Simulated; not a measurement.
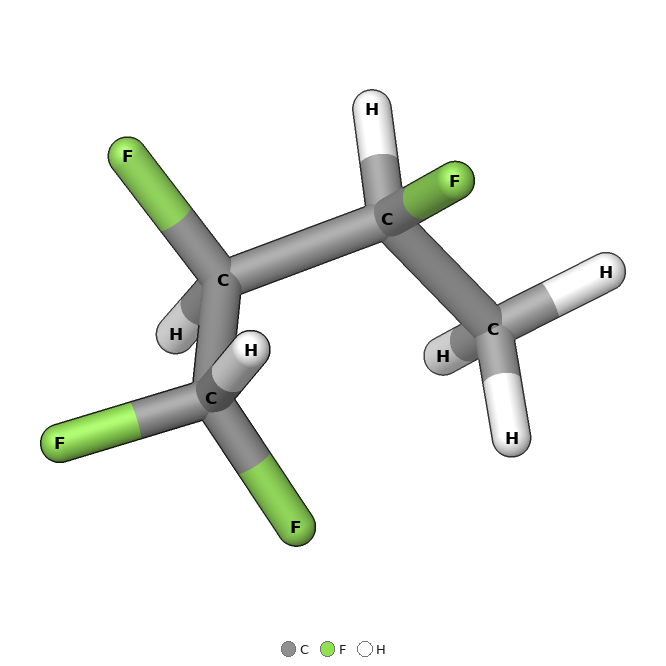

The picture shows the input geometry.

Input:

```yaml
crystal:
  periodic: [false, false, false]
  atoms:
    - {symbol: C, position_ang: [0.154767, -1.669212, -0.447743]}
    - {symbol: C, position_ang: [0.883585, -0.421894, -0.017722]}
    - {symbol: F, position_ang: [1.145764, -0.487557, 1.345288]}
    - {symbol: C, position_ang: [0.167833, 0.883181, -0.309528]}
    - {symbol: F, position_ang: [1.077267, 1.915717, -0.223144]}
    - {symbol: C, position_ang: [-0.956237, 1.222767, 0.654341]}
    - {symbol: F, position_ang: [-1.511185, 2.398753, 0.288923]}
    - {symbol: F, position_ang: [-1.923051, 0.274822, 0.578011]}
    - {symbol: H, position_ang: [0.768023, -2.540422, -0.215167]}
    - {symbol: H, position_ang: [-0.803857, -1.766968, 0.059511]}
    - {symbol: H, position_ang: [-0.019469, -1.652135, -1.525764]}
    - {symbol: H, position_ang: [1.855114, -0.354862, -0.519567]}
    - {symbol: H, position_ang: [-0.236809, 0.867207, -1.327538]}
    - {symbol: H, position_ang: [-0.614643, 1.301301, 1.688901]}
basis:
  gaussian: {orbitals: "6-31G*"}
magnetization: {spin_polarized: true, initial_magnetization: 0}
hamiltonian: {xc: {name: BLYP}, dispersion: d4}
md: {timestep: 2 fs, n_steps: 50, ensemble: nvt_nose_hoover, temperature: 1500, initial_velocities: maxwell_boltzmann, seed: 10}
```

Command:

```sh
dft run in.yaml --threads 2 --pin off --events-out ev --progress --plain --max-ram 32768MiB --backend cpu
```

Result (its end):

```
mean field -15107.77498054 eV, -555.2004901172 hartree, gradient 1.6e-5 eV, S^2 0.000000; 0 other end points of the search recorded, 0 dependent functions left out
the calculation of the forces begins
reference -15107.77523286 eV, -555.2004993897 hartree; 33, 33 occupied and 99, 99 virtual orbitals, 1436 factors
1436 factors; their error is unknown
mean field -15107.77498054 eV, -555.2004901171 hartree, gradient 3.7e-5 eV, S^2 0.000000; 1 other end points of the search recorded, 0 dependent functions left out
the calculation of the forces begins
reference -15107.77523286 eV, -555.2004993897 hartree; 33, 33 occupied and 99, 99 virtual orbitals, 1436 factors
md step    50: t =   100.00 fs  T =   931.9 K  F+E_penalty+E_count = -15108.38282139 eV  E_kin = 1.445528 eV  conserved = -15107.51406310 eV  (35 SCF iters, 9 dispersion substeps)
Total energy: -15108.38307371 eV, -555.2228371291 hartree
Atom 0 at    -0.103945    -1.638494    -0.015332 Å, force    -0.601937    -0.057498    -1.670178 eV/Å
Atom 1 at     0.832933    -0.431938    -0.200498 Å, force     1.245949     0.031534    -0.627098 eV/Å
Atom 2 at     1.506322    -0.383335     1.025414 Å, force     1.024425    -0.205695     0.933397 eV/Å
Atom 3 at     0.203120     0.964335    -0.220436 Å, force     0.045717    -0.649703    -2.859776 eV/Å
Atom 4 at     1.149253     1.956207     0.123589 Å, force    -0.160581    -0.694977     0.935660 eV/Å
Atom 5 at    -1.073591     1.084054     0.608910 Å, force    -1.707240     0.866212     2.627709 eV/Å
Atom 6 at    -1.312331     2.374377     0.241226 Å, force    -2.216944     1.284611    -0.148092 eV/Å
Atom 7 at    -2.222561     0.152876     0.334227 Å, force     2.118585     1.819288    -0.451956 eV/Å
Atom 8 at     0.445039    -2.577034     0.218601 Å, force     0.060522     0.474154    -0.301176 eV/Å
Atom 9 at    -0.677604    -1.351265     0.853194 Å, force    -0.560744    -0.410408     0.419298 eV/Å
Atom 10 at    -0.828966    -1.812425    -0.892608 Å, force     0.918275     0.196938     1.044249 eV/Å
Atom 11 at     1.624059    -0.485361    -1.029221 Å, force    -0.871845    -0.258866     0.758676 eV/Å
Atom 12 at    -0.037154     1.387442    -1.283665 Å, force    -0.438294    -1.555268     1.311611 eV/Å
Atom 13 at    -1.168153     1.162631     1.786757 Å, force     1.144113    -0.840323    -1.972323 eV/Å
Dipole moment:    -0.046472    -0.249116    -0.175464 e Å
```

The run converged.

The run behind this (14 atoms in its input) took 3.2 min (wall time) on 2 threads of AMD EPYC 7R13. The host was shared with other jobs. The program was a development build.
